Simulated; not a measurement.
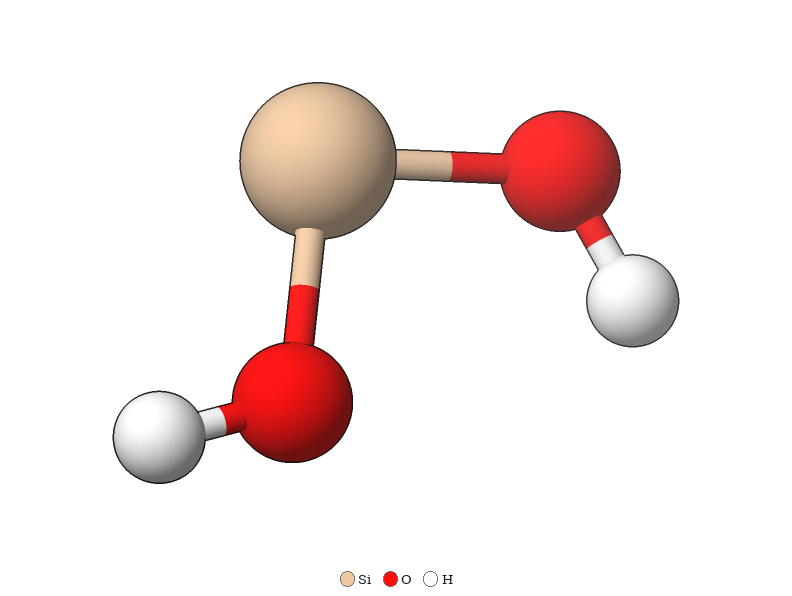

Simulated data, not a measurement (program: the program).

Ball-and-stick drawing of a structure.

> Which formula does it have?

H2O2Si, 5 atoms: 2 hydrogen, 2 oxygen and 1 silicon.

> What is the point group of this geometry?

Cs.

> How many bonds of each kind are drawn?

2 O–Si, 2 O–H. Sticks follow a distance rule.

> How many atoms are distinct by symmetry?

5: 1 Si, 1 O, 1 O, 1 H, 1 H.

Timing: the PBE0-D4/def2-TZVP relaxation behind this (5 atoms in its input) needed 2.7 s (wall time) on 4 threads of Arm Neoverse V1. The host was shared, and the program was a development build.
